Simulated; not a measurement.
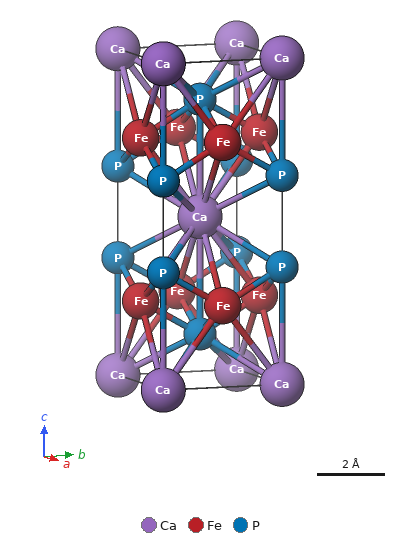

Fig. 1: The input geometry (ball-and-stick view of the cell 2 times as large as that of the calculation, set on its symmetry axes, seen slightly off an axis). An atom can appear more than once, as a periodic image.

**Run report: CaFe2P2, geometry relaxation (part 1 of 4)**

System: CaFe2P2 (I4/mmm, 5 atoms in the cell).
Method: DFT r2SCAN, scalar-relativistic, plane waves, PAW, spin-polarised.

The input
```yaml
crystal:
  lattice:
    - [-1.9129066378, 1.9129066378, 4.9490538067]
    - [1.9129066378, -1.9129066378, 4.9490538067]
    - [1.9129066378, 1.9129066378, -4.9490538067]
  atoms:
    - { symbol: Ca, position: [0.0, 0.0, 0.0] }
    - { symbol: Fe, position: [0.75, 0.25, 0.5], spin: 2.5 }
    - { symbol: Fe, position: [0.25, 0.75, 0.5], spin: 2.5 }
    - { symbol: P, position: [0.3595857469, 0.3595857469, 0.0] }
    - { symbol: P, position: [0.6404142531, 0.6404142531, 0.0] }
basis:
  ecutwfc: 500
  ecutrho_ratio: 4
kpoints:
  mp_grid: { grid: [10, 10, 10] }
hamiltonian:
  xc: r2scan
scf:
  occupations: { method: gaussian, width: 0.05 }
output:
  forces: true
  stress: true
  eigenvalues: true
  populations: true
magnetization:
  spin_polarized: true
relax:
  f_tol: 0.02
  max_steps: 40
  cell: { stress_tol: 0.2, fix: [volume] }
```

Hardware: 4 threads of AMD EPYC (Zen 5), 32 GiB of memory available, shared host.

Launched with:
```bash
dft run input.yaml --threads 4 --pin off --max-ram 7168MiB --backend cpu --events-out ev --progress --plain --runs-dir out
```

Output
```
basis.fft_grid_basis auto: the FFT boxes are laid along the combinations [[1, 0, 1], [0, 1, 1], [0, 0, 1]] of the cell's own vectors, 3.826, 3.826 and 5.640 Å long. The dense box has 30×30×45 points. Along the cell's own vectors, as sized, it would have 45×45×45, 2.25 times as many. Of the 16 symmetry operations that the crystal satisfies within crystal.symmetry.tolerance (time reversal apart; of a slab, those that keep its plane) the dense box along the cell's own vectors carries 16, and the one as laid loses 12 of those. basis.fft_grid_basis: typed keeps the cell's own vectors: state it where this run's energies or levels are differenced outside the engine with another run's, or held beside a run that keeps those vectors.
Engine: dft, x86_64-unknown-linux-gnu
Pseudopotentials: kind: paw
Pseudopotential: Ca, paw, valence charge 10, recommended cutoff 500 eV (meta_gga), Ca.paw
Pseudopotential: Fe, paw, valence charge 16, recommended cutoff 500 eV (meta_gga), Fe.paw
Pseudopotential: P, paw, valence charge 5, recommended cutoff 500 eV (meta_gga), P.paw
Functional definition: r2SCAN
  parameter k0 = 0.174
  parameter k1 = 0.065
  parameter a1 = 4.9479
  exchange = r2scan_x(k0 = k0, k1 = k1, a1 = a1)
  correlation = r2scan_c
Crystal: 5 atoms, lattice volume = 72.439 Å³
Basis set: ecut = 500 eV, 1815 PW (Γ), FFT grids on a1+a3, a2+a3, a3, exchange–correlation on 120×120×180 points (64 copies of the dense FFT grid, shifted against one another)
Bands: 35, of which v1, the nominal top of the filled ones, is band 26 counted from 1 (25 counted from 0)
Symmetry: 16 space group operations
Space group: I4/mmm (ITA 139), of the structure as read, at distance tolerance 4.2e-5 Å
Magnetic group: BNS 139.531 (UNI 1191), of the structure as read, at distance tolerance 4.2e-5 Å
k-points: 102 of 1000
Non-local potential: Ca, projectors of the file, l = 0: 3, l = 1: 2, l = 2: 2
Non-local potential: Fe, projectors of the file, l = 0: 3, l = 1: 2, l = 2: 3, l = 3: 1
Non-local potential: P, projectors of the file, l = 0: 2, l = 1: 2, l = 2: 2
PAW form: soft (Blöchl's): semilocal exchange-correlation on the pseudo side does not see the compensation charge
PAW frozen core: Ca, regenerated for the run's functional (the file was generated under x = pbe(κ = 0.804, μ = 0.2195149727645171), c = pbe(β = 0.06672455060314922))
PAW frozen core: Fe, regenerated for the run's functional (the file was generated under x = pbe(κ = 0.804, μ = 0.2195149727645171), c = pbe(β = 0.06672455060314922))
PAW frozen core: P, regenerated for the run's functional (the file was generated under x = pbe(κ = 0.804, μ = 0.2195149727645171), c = pbe(β = 0.06672455060314922))
PAW one-centre angular grid: Ca, 302 points (default); XC on 160 Gauss nodes
PAW one-centre angular grid: Fe, 590 points (default); XC on 160 Gauss nodes
PAW one-centre angular grid: P, 302 points (default); XC on 160 Gauss nodes
Initial density: superposition of atomic densities (chi_scale 0.1, normalization cell, long waves kept (reshape's long-wave potential 0.01 eV rms))
Starting moments: Σ|m| = 5 μB on 2 of 5 sites
Initial wavefunctions: pseudopotential atomic-orbital guess
Functional: x = r2scan, c = r2scan; τ floored in thin density (d = 2e-4 eV/Å³)
```

Time and hardware: the r2SCAN fixed-volume relaxation behind this (5 atoms in its input) took 46 s of wall time on 4 threads of AMD EPYC 9R45 (Zen 5). The machine was shared, and the program was a development build.
